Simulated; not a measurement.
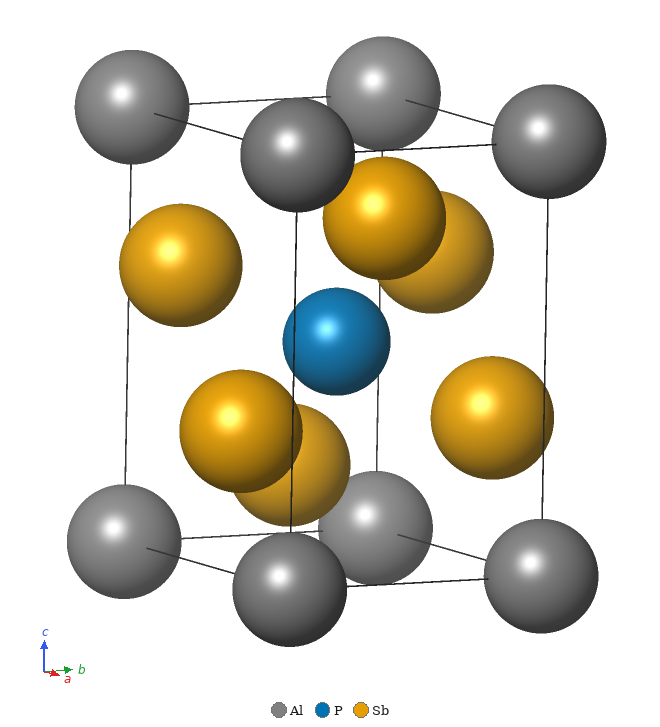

Crystal structure, spheres-only style, seen slightly off an axis. The wireframe shows the simulation cell.

```xyz
6
Lattice="5.2074 0.0000 0.0000 0.0000 3.4001 0.0000 0.2484 0.0000 5.4704" Properties=species:S:1:pos:R:3 pbc="T T T"
Al    0.0000    0.0000    0.0000
P     2.7279    1.7001    2.7352
Sb    3.6751    0.0000    1.8052
Sb    1.7807    0.0000    3.6652
Sb    4.2327    1.7001    4.4529
Sb    1.2231    1.7001    1.0175
```

Results below were computed with DFT, PAW plane waves, PBE; the settings were plane waves up to 420 eV, a 6×8×5 sampling of the Brillouin zone, Fermi-Dirac smearing of 0.1 eV, no spin polarisation. The pressure of the cell is 101 GPa.

> What does a Bader analysis give?

Al +2.02 e; Sb -0.61 to +0.02 e; P -0.82 e.

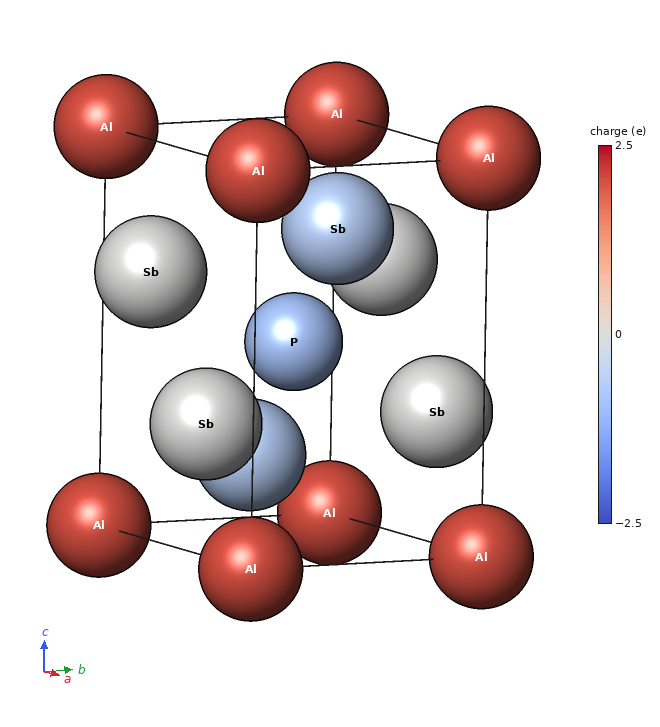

The atoms coloured by those charges.

Note that this is a generated cell, made by putting these elements into a known structure type (the compound may or may not exist in this form), and that it hasn't been relaxed. The program was used for an electronic-structure calculation on it.

At this level of theory the cell isn't at rest (compressed, at 101 GPa and force components up to 7.0 eV/Å), so its distances can differ from those at equilibrium, the more so the softer the solid.

The run behind this (6 atoms in its input) took 82 s (wall time) on one thread (processor not recorded). The program was a development build.
